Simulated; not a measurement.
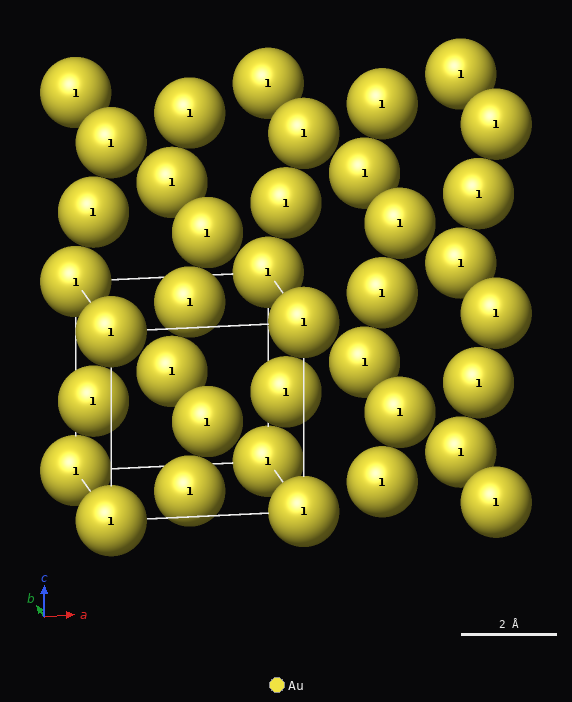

Figure 1. The structure as given in the input (spheres-only view of the cell 4 times as large as that of the calculation, set on its symmetry axes, repeated 2 × 1 × 2, seen slightly off an axis; atoms are numbered from 1 in the order of the input).

**Run report: Au, single-point calculation**

Au (1 atom in the cell), computed with DFT, PBE, norm-conserving pseudopotentials, the program's default files, scalar-relativistic, no spin polarisation.

It belongs to a series of runs on one base structure; here: norm-conserving files. Figures and captions count atoms from 1; the log counts them from 0 in places.

### Input file
```yaml
crystal:
  lattice:
    - [0.0, 2.0785962888, 2.0785962888]
    - [2.0785962888, 0.0, 2.0785962888]
    - [2.0785962888, 2.0785962888, 0.0]
  atoms:
    - { symbol: Au, position: [0.0, 0.0, 0.0] }
kpoints:
  mp_grid: { grid: [21, 21, 21] }
scf:
  occupations: { method: fermi_dirac, width: 0.05 }
hamiltonian:
  xc: pbe
  pseudopotentials: { kind: nc }
output:
  forces: true
  stress: true
  eigenvalues: true
```

Command:
```bash
dft run input.yaml --threads 1 --pin off --max-ram 3072MiB --backend cpu --events-out ev --progress --plain --runs-dir out
```

### Log
```
Engine: dft, aarch64-unknown-linux-gnu
Pseudopotentials: kind: nc
Pseudopotential: Au, nc, valence charge 19, recommended cutoff 1034.032677 eV (normal), Au.nc.paw
Functional definition: PBE
  parameter kappa = 0.804
  parameter beta = 0.06672455060314922
  exchange = pbe_x(kappa = kappa, mu = beta*pi^2/3)
  correlation = pbe_c(beta = beta)
Crystal: 1 atoms, lattice volume = 17.961 Å³
Basis set: ecut = 1034.032677 eV, 1363 PW (Γ), exchange–correlation on 64×64×64 points (8 copies of the dense FFT grid, shifted against one another)
Bands: 14, of which v1, the nominal top of the filled ones, is band 10 counted from 1 (9 counted from 0)
Symmetry: 48 space group operations
Space group: Fm-3m (ITA 225), of the structure as read, at distance tolerance 2.6e-5 Å
k-points: 286 of 9261
Non-local potential: Au, projectors of the file, l = 0: 2, l = 1: 2, l = 2: 2, l = 3: 1
Initial density: superposition of atomic densities (chi_scale 0.1, normalization cell)
Initial wavefunctions: pseudopotential atomic-orbital guess
Functional: x = pbe(κ = 0.804, μ = 0.2195149727645171), c = pbe(β = 0.06672455060314922)
SCF iter   1: F=—  HF=-4027.896576 eV  |F-HF|=—  |Δ(HF+E_count)|=         —  Δρ=6.63e-2  dr2=8.23e-1  ethr=3.10e-3  ⟨swp⟩=8.0  Hψ=30437  notcnv=0
preconditioner: auto → none  [metal: Δε(μ)=0.087 eV  Ē_g=15.071 eV  σ=0.050 eV  W_gap=0.39  n_scr=8 (ndim 8)  ℏωp=29.1 eV  f_vac=0.000  D(μ)=0.29/eV (n_scr^D=0)  sad-step TF]
SCF iter   2: F=—  HF=-4027.687486 eV  |F-HF|=—  |Δ(HF+E_count)|=   2.09e-1  Δρ=2.91e-2  dr2=1.49e-1  ethr=3.10e-3  ⟨swp⟩=3.0  Hψ=8241  notcnv=0  defer=72
SCF iter   3: F=—  HF=-4027.653519 eV  |F-HF|=—  |Δ(HF+E_count)|=   3.40e-2  Δρ=4.93e-3  dr2=3.14e-3  ethr=7.86e-4  ⟨swp⟩=3.1  Hψ=7267  notcnv=0  defer=72
SCF iter   4: F=—  HF=-4027.654279 eV  |F-HF|=—  |Δ(HF+E_count)|=   7.60e-4  Δρ=9.46e-4  dr2=7.22e-5  ethr=1.66e-5  ⟨swp⟩=2.4  Hψ=6735  notcnv=0  defer=72
SCF iter   5: F=—  HF=-4027.654285 eV  |F-HF|=—  |Δ(HF+E_count)|=   6.06e-6  Δρ=7.78e-5  dr2=7.00e-7  ethr=3.80e-7  ⟨swp⟩=2.2  Hψ=6861  notcnv=0  defer=72
SCF iter   6: F=-4027.654285 eV  HF=-4027.654285 eV  |F-HF|=3.23e-10  |Δ(HF+E_count)|=   5.88e-8  Δρ=8.51e-6  dr2=2.33e-9  ethr=5.26e-10  ⟨swp⟩=12.1  Hψ=26617  notcnv=0
SCF 1 converged in 6 iterations: F = -4027.654285 eV  dr2 = 2.33e-9
```

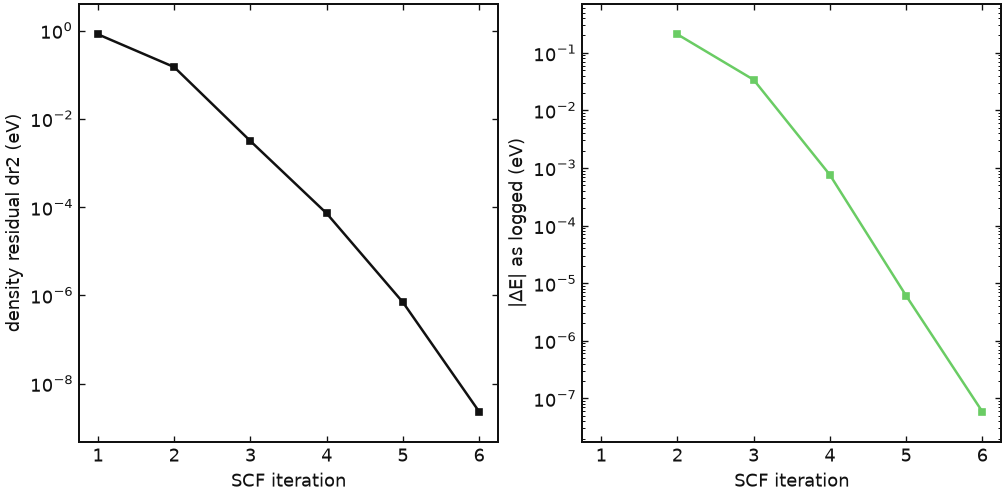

Figure 2. Convergence of the self-consistent field: density residual dr2 and size of the energy change against the SCF iteration. The residual falls at every step.

```
SCF converged after 6 iterations
Free energy (F): -4027.654285 eV
Harris-Foulkes:  -4027.654285 eV  (|F-HF|=3.23e-10)
Internal energy: -4027.650859 eV  (E = F + TS)
E sigma→0 (E₀):  -4027.652572 eV
Entropy (-TS):   -0.003426 eV (-3.426 meV/atom)
Fermi energy:    19.356293 eV
--- Per-component energies (eV) ---
  E_band       = -227.573395
  E_kinetic    = 1155.313891
  E_local      = -2412.394328  (includes V_loc(G=0)·N_el)
  E_nonlocal   = 70.524794
  E_hartree    = 733.510956
  E_xc         = -708.085103
  E_vxc        = -508.039179  (∫ρ·V_xc dr)
  E_ewald      = -2866.521069
  E_smearing   = -0.003426  (= −TS)
  E_closure    = -0.000000  (closes the sum)
  Σ components = -4027.654285   (vs F -4027.654285, Δ=0.00e0)
--- Forces (eV/Å), atoms counted from 1 ---
  atom   1  Au    -0.00000000    -0.00000000     0.00000000
  max |Σ_I F_I| component: 1.02e-30 eV/Å
--- Stress (GPa, compression-positive) ---
        0.058700      -0.000000       0.000000
        0.000000       0.058700       0.000000
       -0.000000      -0.000000       0.058700
  P = ⅓ Tr σ = 0.0587 GPa (0.587 kbar)
--- Band table (eV; the first three rows and the last of 286) ---
  k-point 0: bands = ["-85.9740", "-37.2664", "-37.2664", "-37.2664", "9.9874", "14.8936", "14.8936", "14.8936", "16.2806", "16.2806", "33.8373", "37.5466", "37.5466", "37.5466"]
  k-point 1: bands = ["-85.9738", "-37.2704", "-37.2670", "-37.2670", "10.0633", "14.8699", "14.9193", "14.9193", "16.2691", "16.2691", "33.9208", "37.0084", "37.6295", "37.6295"]
  k-point 2: bands = ["-85.9732", "-37.2820", "-37.2688", "-37.2688", "10.2870", "14.8067", "14.9891", "14.9891", "16.2427", "16.2427", "34.1199", "35.8213", "37.8661", "37.8661"]
  k-point 285: bands = ["-85.9621", "-37.3901", "-37.3816", "-37.3353", "13.7474", "14.3455", "14.5995", "16.1734", "17.6499", "23.5351", "25.3041", "25.7863", "28.5740", "41.1357"]
```

### Key numbers

| quantity | value |
| --- | --- |
| outcome | converged |
| space group (tolerance 0.01 Å) | Fm-3m (225) |
| electrons treated | 19 |
| free energy | −4027.6543 eV |
| Fermi energy | 19.356 eV |
| pressure | 0.06 GPa |
| largest force (length of the vector) | under 0.001 eV/Å |
| hardware | 1 thread of Arm Neoverse V2, 112 GiB of memory available, shared host |
| wall time | 12 s |
| peak memory | 0.38 GiB |

### Remarks

Spin–orbit coupling is left out, which matters for Au.
